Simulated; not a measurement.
**CH4MoO4: density, localisation and related maps**

```csv
atom,x (Å),y (Å),z (Å)
C,-0.3503,-1.5427,1.0411
Mo,-0.0752,0.9691,-0.6941
O,0.0222,-0.2384,0.6958
O,-0.8227,0.2301,-1.9989
O,-0.9962,2.2908,-0.2293
O,1.6424,1.5196,-1.1862
H,0.5281,-2.0793,1.4333
H,-0.7434,-2.0911,0.1687
H,-1.1239,-1.5135,1.8251
H,2.0021,2.4042,-1.0525
```

Geometry: PBE0-D4/def2-SVP; core potentials replace the inner electrons of Mo.

Level of theory: isolated molecule in a Gaussian basis; Kohn-Sham density functional theory, functional PBE0.

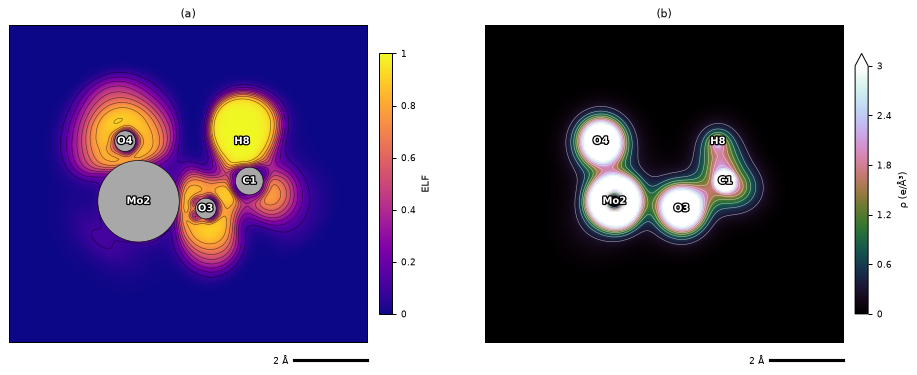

Figure 1. (a) electron localisation function; (b) electron density on the plane of atoms O3, Mo2 and O4. Grey discs cover the atomic cores in the ELF map.

Question: What do the fields say about this system?

Answer:
- Atoms in the plane: C, Mo, O and H.
- C–O (1.40 Å): the density is about 2.1 e/Å³ at the midpoint, with its minimum of 1.7 e/Å³ about 0.5 Å from C; the ELF peaks at about 0.90 between the atoms, as expected for a polar covalent bond.
- Mo–O (1.68 Å): ρ at the midpoint is about 2 e/Å³; the ELF peaks at about 0.80 in the valence shell of O, 0.5 Å from its nucleus, and drops to about 0.40 between the two atoms.
- Mo–O (1.84 Å): ρ is about 1.2 e/Å³ halfway; the ELF peaks at about 0.85 in the valence shell of O, 0.5 Å from its nucleus, and drops to about 0.25 between the two atoms.
- C–H (1.10 Å): ρ is about 2 e/Å³ halfway; the ELF climbs to about 1 towards the hydrogen, as it does in any bond to H; an ordinary covalent bond to hydrogen.

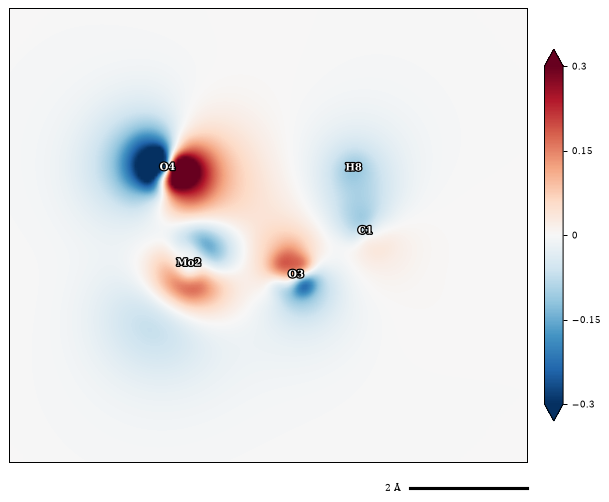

Figure 2. The HOMO−1 on the plane of atoms O3, Mo2 and O4 (values in Å⁻³ᐟ²; the overall sign is arbitrary).

Question: Where does this orbital lie, and at what energy?

Answer: By Hirshfeld shares it lies mainly on O4 (about 35 %), O5 (about 30 %), O3 (about 15 %) and Mo2 (about 10 %); largely a combination of lone pairs on O4, O5 and O3. Its energy is −9.13 eV.

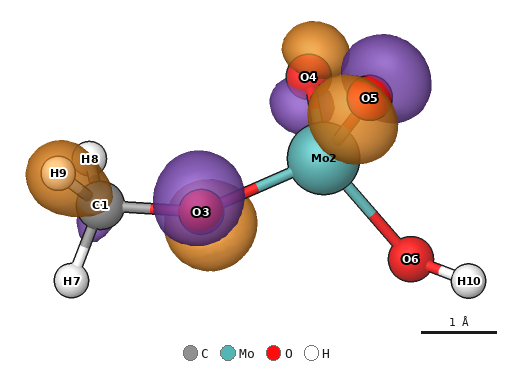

Figure 3. The HOMO at ±0.2 Å⁻³ᐟ² (orange and purple are the two phases), seen across its widest extent.

Question: Where does this orbital lie, and at what energy?

Answer: By Hirshfeld shares it lies mainly on O5 (about 35 %), O3 (about 30 %), O4 (about 10 %) and C1 (about 10 %); largely a combination of lone pairs on O5, O3 and O4. Its energy is −9.02 eV.

Time and hardware: the run behind this (10 atoms in its input) needed 7.5 s (wall time) on 2 threads of Arm Neoverse V1. The command was `dft run input.yaml --threads 2 --pin off --max-ram 5220MiB --events-out events.jsonl --progress --plain --runs-dir runs`. The host was shared with other jobs. The program was a development build.
